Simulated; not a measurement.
## Molecular dynamics, with input and output: GeNH6OF (part 1 of 3)

The run: molecular dynamics of GeNH6OF. Method and program: RKS B3LYP/def2-SVP.

It belongs to a series of runs on one base structure; here: dynamics from the highest image of the converged band.

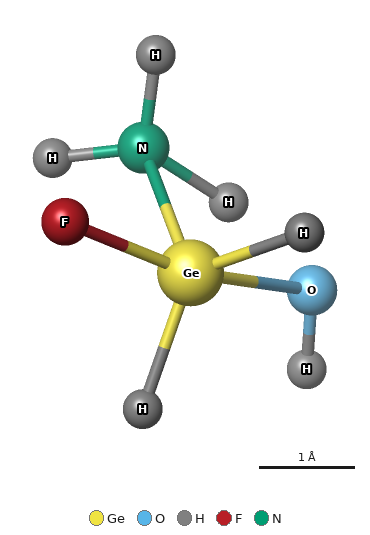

Figure 1. The structure as given in the input (ball-and-stick view, seen at a tilt). Sticks mark near contacts. Bond lengths as drawn: F–Ge 1.79 Å, Ge–H 1.53 to 1.54 Å, Ge–N 1.99 Å, Ge–O 2.12 Å, H–N 1.02 to 1.21 Å and H–O 0.97 Å.

**The input**
```yaml
crystal:
  periodic: [false, false, false]
  atoms:
    - { symbol: Ge, position_ang: [0.12567, -0.19732, 0.024442] }
    - { symbol: O, position_ang: [-0.421836, -0.302513, 2.065625] }
    - { symbol: H, position_ang: [-1.302374, -0.65514, 2.252851] }
    - { symbol: F, position_ang: [0.945646, -0.505303, -1.54101] }
    - { symbol: H, position_ang: [0.531166, 1.263114, 0.224422] }
    - { symbol: H, position_ang: [-1.264398, -0.716216, -0.377552] }
    - { symbol: "N", position_ang: [1.282432, -1.492928, 0.992927] }
    - { symbol: H, position_ang: [1.23033, -2.443624, 0.623028] }
    - { symbol: H, position_ang: [2.267652, -1.22642, 1.043044] }
    - { symbol: H, position_ang: [0.541114, -1.173752, 1.893622] }
basis:
  gaussian: { orbitals: def2-SVP }
hamiltonian:
  xc: b3lyp
md:
  timestep: 0.5
  n_steps: 200
  ensemble: nve
  temperature: 100.0
  initial_velocities: maxwell_boltzmann
  seed: 6520
```

Run as:
```bash
dft run input.yaml --threads 2 --pin off --max-ram 3072MiB --backend cpu --events-out ev --progress --plain --runs-dir out
```

**Output**
```
Engine: dft, aarch64-unknown-linux-gnu
Functional definition: B3LYP
  parameter a0 = 0.2
  parameter ax = 0.72
  parameter ac = 0.81
  exchange = (1 - a0 - ax)*slater_x + ax*b88_x + a0*exact_x
  correlation = (1 - ac)*vwn_rpa_c + ac*lyp_c
1105 factors; integrals over basis functions are off by at most 3.7e-4 eV
mean field evaluation 1: about -62850.3181 eV, gradient 7.5e1 eV
mean field evaluation 2: about -62832.5890 eV, gradient 1.2e2 eV
mean field evaluation 4: about -62859.7109 eV, gradient 7.7e0 eV
mean field evaluation 8: about -62859.8363 eV, gradient 9.3e-2 eV
mean field -62859.83633436 eV, -2310.0563773603 hartree, gradient 2.2e-5 eV, S^2 0.000000; 0 other end points of the search recorded, 0 dependent functions left out
the calculation of the forces begins
reference -62859.83656885 eV, -2310.0563859777 hartree; 31, 31 occupied and 73, 73 virtual orbitals, 1105 factors
md step     0: t =     0.00 fs  T =   100.0 K  F+E_penalty+E_count = -62859.83633436 eV  E_kin = 0.103408 eV  conserved = -62859.73292636 eV  (25 SCF iters)
these checks for a lower state are left out or cut short: starts, cluster_reference, orbital_swaps, neighbouring_geometries, increment
1105 factors; integrals over basis functions are off by at most 3.7e-4 eV
mean field evaluation 16: about -62859.8220 eV, gradient 6.9e-1 eV
mean field -62859.83508584 eV, -2310.0563314781 hartree, gradient 8.8e-6 eV, S^2 0.000000; 0 other end points of the search recorded, 0 dependent functions left out
the calculation of the forces begins
reference -62859.83531993 eV, -2310.0563400807 hartree; 31, 31 occupied and 73, 73 virtual orbitals, 1105 factors
md step     1: t =     0.50 fs  T =    98.8 K  F+E_penalty+E_count = -62859.83508584 eV  E_kin = 0.102175 eV  conserved = -62859.73291057 eV  (30 SCF iters)
[... from here on the SCF iterations and repeated set-up lines of each step are left out, up to the last step ...]
md step     2: t =     1.00 fs  T =    95.5 K  F+E_penalty+E_count = -62859.83163907 eV  E_kin = 0.098770 eV  conserved = -62859.73286922 eV  (30 SCF iters)
md step     3: t =     1.50 fs  T =    90.7 K  F+E_penalty+E_count = -62859.82664340 eV  E_kin = 0.093827 eV  conserved = -62859.73281662 eV  (29 SCF iters)
md step     4: t =     2.00 fs  T =    85.3 K  F+E_penalty+E_count = -62859.82092840 eV  E_kin = 0.088159 eV  conserved = -62859.73276974 eV  (30 SCF iters)
md step     5: t =     2.50 fs  T =    79.8 K  F+E_penalty+E_count = -62859.81524422 eV  E_kin = 0.082504 eV  conserved = -62859.73274006 eV  (30 SCF iters)
md step     6: t =     3.00 fs  T =    74.8 K  F+E_penalty+E_count = -62859.81007954 eV  E_kin = 0.077350 eV  conserved = -62859.73272967 eV  (30 SCF iters)
md step     7: t =     3.50 fs  T =    70.5 K  F+E_penalty+E_count = -62859.80562643 eV  E_kin = 0.072895 eV  conserved = -62859.73273167 eV  (30 SCF iters)
md step     8: t =     4.00 fs  T =    66.9 K  F+E_penalty+E_count = -62859.80188367 eV  E_kin = 0.069148 eV  conserved = -62859.73273548 eV  (30 SCF iters)
md step     9: t =     4.50 fs  T =    63.9 K  F+E_penalty+E_count = -62859.79881828 eV  E_kin = 0.066085 eV  conserved = -62859.73273315 eV  (30 SCF iters)
md step    10: t =     5.00 fs  T =    61.7 K  F+E_penalty+E_count = -62859.79648705 eV  E_kin = 0.063764 eV  conserved = -62859.73272332 eV  (30 SCF iters)
md step    11: t =     5.50 fs  T =    60.3 K  F+E_penalty+E_count = -62859.79505745 eV  E_kin = 0.062346 eV  conserved = -62859.73271131 eV  (30 SCF iters)
md step    12: t =     6.00 fs  T =    60.0 K  F+E_penalty+E_count = -62859.79472770 eV  E_kin = 0.062022 eV  conserved = -62859.73270547 eV  (24 SCF iters)
md step    13: t =     6.50 fs  T =    60.8 K  F+E_penalty+E_count = -62859.79559722 eV  E_kin = 0.062885 eV  conserved = -62859.73271269 eV  (24 SCF iters)
md step    14: t =     7.00 fs  T =    62.7 K  F+E_penalty+E_count = -62859.79755718 eV  E_kin = 0.064822 eV  conserved = -62859.73273559 eV  (24 SCF iters)
md step    15: t =     7.50 fs  T =    65.3 K  F+E_penalty+E_count = -62859.80025485 eV  E_kin = 0.067485 eV  conserved = -62859.73276973 eV  (25 SCF iters)
md step    16: t =     8.00 fs  T =    68.0 K  F+E_penalty+E_count = -62859.80316063 eV  E_kin = 0.070355 eV  conserved = -62859.73280562 eV  (30 SCF iters)
md step    17: t =     8.50 fs  T =    70.5 K  F+E_penalty+E_count = -62859.80571823 eV  E_kin = 0.072887 eV  conserved = -62859.73283159 eV  (26 SCF iters)
md step    18: t =     9.00 fs  T =    72.2 K  F+E_penalty+E_count = -62859.80752690 eV  E_kin = 0.074688 eV  conserved = -62859.73283861 eV  (30 SCF iters)
md step    19: t =     9.50 fs  T =    73.2 K  F+E_penalty+E_count = -62859.80848122 eV  E_kin = 0.075657 eV  conserved = -62859.73282455 eV  (30 SCF iters)
md step    20: t =    10.00 fs  T =    73.5 K  F+E_penalty+E_count = -62859.80880268 eV  E_kin = 0.076007 eV  conserved = -62859.73279580 eV  (25 SCF iters)
md step    21: t =    10.50 fs  T =    73.7 K  F+E_penalty+E_count = -62859.80893982 eV  E_kin = 0.076175 eV  conserved = -62859.73276491 eV  (25 SCF iters)
md step    22: t =    11.00 fs  T =    74.1 K  F+E_penalty+E_count = -62859.80937481 eV  E_kin = 0.076630 eV  conserved = -62859.73274452 eV  (25 SCF iters)
md step    23: t =    11.50 fs  T =    75.1 K  F+E_penalty+E_count = -62859.81042695 eV  E_kin = 0.077685 eV  conserved = -62859.73274173 eV  (25 SCF iters)
md step    24: t =    12.00 fs  T =    76.8 K  F+E_penalty+E_count = -62859.81214417 eV  E_kin = 0.079389 eV  conserved = -62859.73275477 eV  (25 SCF iters)
md step    25: t =    12.50 fs  T =    78.9 K  F+E_penalty+E_count = -62859.81432933 eV  E_kin = 0.081554 eV  conserved = -62859.73277485 eV  (24 SCF iters)
md step    26: t =    13.00 fs  T =    81.1 K  F+E_penalty+E_count = -62859.81667493 eV  E_kin = 0.083884 eV  conserved = -62859.73279134 eV  (25 SCF iters)
md step    27: t =    13.50 fs  T =    83.3 K  F+E_penalty+E_count = -62859.81892868 eV  E_kin = 0.086132 eV  conserved = -62859.73279644 eV  (25 SCF iters)
md step    28: t =    14.00 fs  T =    85.3 K  F+E_penalty+E_count = -62859.82101119 eV  E_kin = 0.088222 eV  conserved = -62859.73278885 eV  (25 SCF iters)
md step    29: t =    14.50 fs  T =    87.3 K  F+E_penalty+E_count = -62859.82303851 eV  E_kin = 0.090265 eV  conserved = -62859.73277304 eV  (22 SCF iters)
md step    30: t =    15.00 fs  T =    89.5 K  F+E_penalty+E_count = -62859.82525549 eV  E_kin = 0.092499 eV  conserved = -62859.73275607 eV  (23 SCF iters)
md step    31: t =    15.50 fs  T =    92.0 K  F+E_penalty+E_count = -62859.82792440 eV  E_kin = 0.095180 eV  conserved = -62859.73274486 eV  (24 SCF iters)
md step    32: t =    16.00 fs  T =    95.2 K  F+E_penalty+E_count = -62859.83122203 eV  E_kin = 0.098480 eV  conserved = -62859.73274219 eV  (24 SCF iters)
md step    33: t =    16.50 fs  T =    99.1 K  F+E_penalty+E_count = -62859.83519502 eV  E_kin = 0.102449 eV  conserved = -62859.73274615 eV  (24 SCF iters)
md step    34: t =    17.00 fs  T =   103.5 K  F+E_penalty+E_count = -62859.83978941 eV  E_kin = 0.107038 eV  conserved = -62859.73275135 eV  (24 SCF iters)
md step    35: t =    17.50 fs  T =   108.5 K  F+E_penalty+E_count = -62859.84493773 eV  E_kin = 0.112186 eV  conserved = -62859.73275131 eV  (24 SCF iters)
md step    36: t =    18.00 fs  T =   114.0 K  F+E_penalty+E_count = -62859.85065824 eV  E_kin = 0.117916 eV  conserved = -62859.73274185 eV  (24 SCF iters)
md step    37: t =    18.50 fs  T =   120.3 K  F+E_penalty+E_count = -62859.85710992 eV  E_kin = 0.124385 eV  conserved = -62859.73272538 eV  (24 SCF iters)
md step    38: t =    19.00 fs  T =   127.5 K  F+E_penalty+E_count = -62859.86455762 eV  E_kin = 0.131848 eV  conserved = -62859.73270943 eV  (26 SCF iters)
md step    39: t =    19.50 fs  T =   135.9 K  F+E_penalty+E_count = -62859.87325294 eV  E_kin = 0.140549 eV  conserved = -62859.73270383 eV  (25 SCF iters)
md step    40: t =    20.00 fs  T =   145.6 K  F+E_penalty+E_count = -62859.88327860 eV  E_kin = 0.150562 eV  conserved = -62859.73271674 eV  (23 SCF iters)
md step    41: t =    20.50 fs  T =   156.3 K  F+E_penalty+E_count = -62859.89442676 eV  E_kin = 0.161677 eV  conserved = -62859.73274970 eV  (23 SCF iters)
md step    42: t =    21.00 fs  T =   167.7 K  F+E_penalty+E_count = -62859.90617430 eV  E_kin = 0.173377 eV  conserved = -62859.73279733 eV  (23 SCF iters)
md step    43: t =    21.50 fs  T =   178.8 K  F+E_penalty+E_count = -62859.91776789 eV  E_kin = 0.184919 eV  conserved = -62859.73284914 eV  (23 SCF iters)
md step    44: t =    22.00 fs  T =   189.1 K  F+E_penalty+E_count = -62859.92838887 eV  E_kin = 0.195496 eV  conserved = -62859.73289325 eV  (30 SCF iters)
md step    45: t =    22.50 fs  T =   197.7 K  F+E_penalty+E_count = -62859.93733989 eV  E_kin = 0.204420 eV  conserved = -62859.73291999 eV  (30 SCF iters)
md step    46: t =    23.00 fs  T =   204.3 K  F+E_penalty+E_count = -62859.94419579 eV  E_kin = 0.211271 eV  conserved = -62859.73292501 eV  (31 SCF iters)
md step    47: t =    23.50 fs  T =   208.8 K  F+E_penalty+E_count = -62859.94887640 eV  E_kin = 0.215967 eV  conserved = -62859.73290900 eV  (30 SCF iters)
md step    48: t =    24.00 fs  T =   211.5 K  F+E_penalty+E_count = -62859.95163361 eV  E_kin = 0.218756 eV  conserved = -62859.73287734 eV  (30 SCF iters)
md step    49: t =    24.50 fs  T =   212.9 K  F+E_penalty+E_count = -62859.95296687 eV  E_kin = 0.220129 eV  conserved = -62859.73283766 eV  (30 SCF iters)
md step    50: t =    25.00 fs  T =   213.4 K  F+E_penalty+E_count = -62859.95350340 eV  E_kin = 0.220706 eV  conserved = -62859.73279745 eV  (30 SCF iters)
md step    51: t =    25.50 fs  T =   213.8 K  F+E_penalty+E_count = -62859.95388060 eV  E_kin = 0.221118 eV  conserved = -62859.73276214 eV  (23 SCF iters)
md step    52: t =    26.00 fs  T =   214.6 K  F+E_penalty+E_count = -62859.95465715 eV  E_kin = 0.221922 eV  conserved = -62859.73273500 eV  (24 SCF iters)
md step    53: t =    26.50 fs  T =   216.2 K  F+E_penalty+E_count = -62859.95625813 eV  E_kin = 0.223540 eV  conserved = -62859.73271861 eV  (24 SCF iters)
md step    54: t =    27.00 fs  T =   218.8 K  F+E_penalty+E_count = -62859.95894069 eV  E_kin = 0.226227 eV  conserved = -62859.73271402 eV  (24 SCF iters)
md step    55: t =    27.50 fs  T =   222.5 K  F+E_penalty+E_count = -62859.96277415 eV  E_kin = 0.230052 eV  conserved = -62859.73272215 eV  (25 SCF iters)
md step    56: t =    28.00 fs  T =   227.1 K  F+E_penalty+E_count = -62859.96763179 eV  E_kin = 0.234890 eV  conserved = -62859.73274136 eV  (24 SCF iters)
md step    57: t =    28.50 fs  T =   232.5 K  F+E_penalty+E_count = -62859.97321756 eV  E_kin = 0.240451 eV  conserved = -62859.73276691 eV  (31 SCF iters)
md step    58: t =    29.00 fs  T =   238.2 K  F+E_penalty+E_count = -62859.97914149 eV  E_kin = 0.246350 eV  conserved = -62859.73279121 eV  (26 SCF iters)
md step    59: t =    29.50 fs  T =   243.9 K  F+E_penalty+E_count = -62859.98503393 eV  E_kin = 0.252226 eV  conserved = -62859.73280764 eV  (30 SCF iters)
md step    60: t =    30.00 fs  T =   249.3 K  F+E_penalty+E_count = -62859.99064879 eV  E_kin = 0.257836 eV  conserved = -62859.73281310 eV  (31 SCF iters)
md step    61: t =    30.50 fs  T =   254.4 K  F+E_penalty+E_count = -62859.99590462 eV  E_kin = 0.263094 eV  conserved = -62859.73281090 eV  (30 SCF iters)
md step    62: t =    31.00 fs  T =   259.2 K  F+E_penalty+E_count = -62860.00083552 eV  E_kin = 0.268027 eV  conserved = -62859.73280811 eV  (30 SCF iters)
md step    63: t =    31.50 fs  T =   263.7 K  F+E_penalty+E_count = -62860.00548476 eV  E_kin = 0.272674 eV  conserved = -62859.73281124 eV  (30 SCF iters)
md step    64: t =    32.00 fs  T =   267.9 K  F+E_penalty+E_count = -62860.00980616 eV  E_kin = 0.276984 eV  conserved = -62859.73282255 eV  (30 SCF iters)
md step    65: t =    32.50 fs  T =   271.5 K  F+E_penalty+E_count = -62860.01363135 eV  E_kin = 0.280793 eV  conserved = -62859.73283830 eV  (31 SCF iters)
md step    66: t =    33.00 fs  T =   274.5 K  F+E_penalty+E_count = -62860.01672372 eV  E_kin = 0.283873 eV  conserved = -62859.73285119 eV  (30 SCF iters)
md step    67: t =    33.50 fs  T =   276.6 K  F+E_penalty+E_count = -62860.01889048 eV  E_kin = 0.286037 eV  conserved = -62859.73285383 eV  (30 SCF iters)
md step    68: t =    34.00 fs  T =   277.8 K  F+E_penalty+E_count = -62860.02010038 eV  E_kin = 0.287259 eV  conserved = -62859.73284154 eV  (30 SCF iters)
md step    69: t =    34.50 fs  T =   278.3 K  F+E_penalty+E_count = -62860.02055713 eV  E_kin = 0.287742 eV  conserved = -62859.73281468 eV  (30 SCF iters)
md step    70: t =    35.00 fs  T =   278.4 K  F+E_penalty+E_count = -62860.02069348 eV  E_kin = 0.287914 eV  conserved = -62859.73277919 eV  (30 SCF iters)
md step    71: t =    35.50 fs  T =   278.8 K  F+E_penalty+E_count = -62860.02107646 eV  E_kin = 0.288331 eV  conserved = -62859.73274554 eV  (30 SCF iters)
md step    72: t =    36.00 fs  T =   280.0 K  F+E_penalty+E_count = -62860.02224007 eV  E_kin = 0.289514 eV  conserved = -62859.73272609 eV  (30 SCF iters)
md step    73: t =    36.50 fs  T =   282.1 K  F+E_penalty+E_count = -62860.02449179 eV  E_kin = 0.291762 eV  conserved = -62859.73273007 eV  (30 SCF iters)
md step    74: t =    37.00 fs  T =   285.3 K  F+E_penalty+E_count = -62860.02776700 eV  E_kin = 0.295007 eV  conserved = -62859.73275997 eV  (31 SCF iters)
md step    75: t =    37.50 fs  T =   288.9 K  F+E_penalty+E_count = -62860.03160084 eV  E_kin = 0.298793 eV  conserved = -62859.73280740 eV  (30 SCF iters)
md step    76: t =    38.00 fs  T =   292.4 K  F+E_penalty+E_count = -62860.03525812 eV  E_kin = 0.302402 eV  conserved = -62859.73285614 eV  (27 SCF iters)
md step    77: t =    38.50 fs  T =   295.0 K  F+E_penalty+E_count = -62860.03798418 eV  E_kin = 0.305096 eV  conserved = -62859.73288866 eV  (30 SCF iters)
md step    78: t =    39.00 fs  T =   296.3 K  F+E_penalty+E_count = -62860.03927818 eV  E_kin = 0.306385 eV  conserved = -62859.73289331 eV  (30 SCF iters)
md step    79: t =    39.50 fs  T =   296.1 K  F+E_penalty+E_count = -62860.03907171 eV  E_kin = 0.306202 eV  conserved = -62859.73286986 eV  (31 SCF iters)
md step    80: t =    40.00 fs  T =   294.9 K  F+E_penalty+E_count = -62860.03773092 eV  E_kin = 0.304901 eV  conserved = -62859.73282991 eV  (30 SCF iters)
md step    81: t =    40.50 fs  T =   293.1 K  F+E_penalty+E_count = -62860.03587792 eV  E_kin = 0.303086 eV  conserved = -62859.73279171 eV  (30 SCF iters)
md step    82: t =    41.00 fs  T =   291.4 K  F+E_penalty+E_count = -62860.03410901 eV  E_kin = 0.301336 eV  conserved = -62859.73277271 eV  (30 SCF iters)
md step    83: t =    41.50 fs  T =   290.1 K  F+E_penalty+E_count = -62860.03273196 eV  E_kin = 0.299952 eV  conserved = -62859.73277968 eV  (30 SCF iters)
md step    84: t =    42.00 fs  T =   289.0 K  F+E_penalty+E_count = -62860.03165033 eV  E_kin = 0.298842 eV  conserved = -62859.73280804 eV  (30 SCF iters)
md step    85: t =    42.50 fs  T =   287.8 K  F+E_penalty+E_count = -62860.03044139 eV  E_kin = 0.297599 eV  conserved = -62859.73284213 eV  (30 SCF iters)
md step    86: t =    43.00 fs  T =   286.0 K  F+E_penalty+E_count = -62860.02859801 eV  E_kin = 0.295735 eV  conserved = -62859.73286305 eV  (30 SCF iters)
md step    87: t =    43.50 fs  T =   283.3 K  F+E_penalty+E_count = -62860.02581657 eV  E_kin = 0.292958 eV  conserved = -62859.73285903 eV  (30 SCF iters)
md step    88: t =    44.00 fs  T =   279.8 K  F+E_penalty+E_count = -62860.02218733 eV  E_kin = 0.289359 eV  conserved = -62859.73282853 eV  (30 SCF iters)
md step    89: t =    44.50 fs  T =   276.0 K  F+E_penalty+E_count = -62860.01820497 eV  E_kin = 0.285421 eV  conserved = -62859.73278357 eV  (30 SCF iters)
md step    90: t =    45.00 fs  T =   272.6 K  F+E_penalty+E_count = -62860.01458494 eV  E_kin = 0.281843 eV  conserved = -62859.73274244 eV  (30 SCF iters)
md step    91: t =    45.50 fs  T =   270.1 K  F+E_penalty+E_count = -62860.01197904 eV  E_kin = 0.279257 eV  conserved = -62859.73272162 eV  (30 SCF iters)
md step    92: t =    46.00 fs  T =   268.8 K  F+E_penalty+E_count = -62860.01071934 eV  E_kin = 0.277991 eV  conserved = -62859.73272803 eV  (30 SCF iters)
md step    93: t =    46.50 fs  T =   268.8 K  F+E_penalty+E_count = -62860.01070789 eV  E_kin = 0.277951 eV  conserved = -62859.73275672 eV  (31 SCF iters)
md step    94: t =    47.00 fs  T =   269.5 K  F+E_penalty+E_count = -62860.01149387 eV  E_kin = 0.278701 eV  conserved = -62859.73279322 eV  (26 SCF iters)
md step    95: t =    47.50 fs  T =   270.5 K  F+E_penalty+E_count = -62860.01249750 eV  E_kin = 0.279677 eV  conserved = -62859.73282088 eV  (30 SCF iters)
md step    96: t =    48.00 fs  T =   271.2 K  F+E_penalty+E_count = -62860.01327589 eV  E_kin = 0.280450 eV  conserved = -62859.73282627 eV  (30 SCF iters)
md step    97: t =    48.50 fs  T =   271.7 K  F+E_penalty+E_count = -62860.01372771 eV  E_kin = 0.280921 eV  conserved = -62859.73280633 eV  (30 SCF iters)
md step    98: t =    49.00 fs  T =   272.1 K  F+E_penalty+E_count = -62860.01415103 eV  E_kin = 0.281383 eV  conserved = -62859.73276765 eV  (31 SCF iters)
md step    99: t =    49.50 fs  T =   273.1 K  F+E_penalty+E_count = -62860.01513773 eV  E_kin = 0.282412 eV  conserved = -62859.73272564 eV  (30 SCF iters)
md step   100: t =    50.00 fs  T =   275.3 K  F+E_penalty+E_count = -62860.01733252 eV  E_kin = 0.284634 eV  conserved = -62859.73269897 eV  (30 SCF iters)
md step   101: t =    50.50 fs  T =   278.9 K  F+E_penalty+E_count = -62860.02114376 eV  E_kin = 0.288442 eV  conserved = -62859.73270180 eV  (30 SCF iters)
md step   102: t =    51.00 fs  T =   284.1 K  F+E_penalty+E_count = -62860.02652550 eV  E_kin = 0.293789 eV  conserved = -62859.73273682 eV  (30 SCF iters)
md step   103: t =    51.50 fs  T =   290.3 K  F+E_penalty+E_count = -62860.03293755 eV  E_kin = 0.300145 eV  conserved = -62859.73279282 eV  (30 SCF iters)
md step   104: t =    52.00 fs  T =   296.6 K  F+E_penalty+E_count = -62860.03951974 eV  E_kin = 0.306671 eV  conserved = -62859.73284901 eV  (30 SCF iters)
md step   105: t =    52.50 fs  T =   302.2 K  F+E_penalty+E_count = -62860.04541099 eV  E_kin = 0.312526 eV  conserved = -62859.73288489 eV  (30 SCF iters)
md step   106: t =    53.00 fs  T =   306.7 K  F+E_penalty+E_count = -62860.05006354 eV  E_kin = 0.317174 eV  conserved = -62859.73289000 eV  (30 SCF iters)
md step   107: t =    53.50 fs  T =   310.0 K  F+E_penalty+E_count = -62860.05340463 eV  E_kin = 0.320537 eV  conserved = -62859.73286788 eV  (30 SCF iters)
```

Cost: the B3LYP/def2-SVP dynamics run behind this (10 atoms in its input) took 8.5 min of wall time on 2 threads of Arm Neoverse V2, with a peak memory of 0.23 GiB. The host was shared, and the program was a development build.
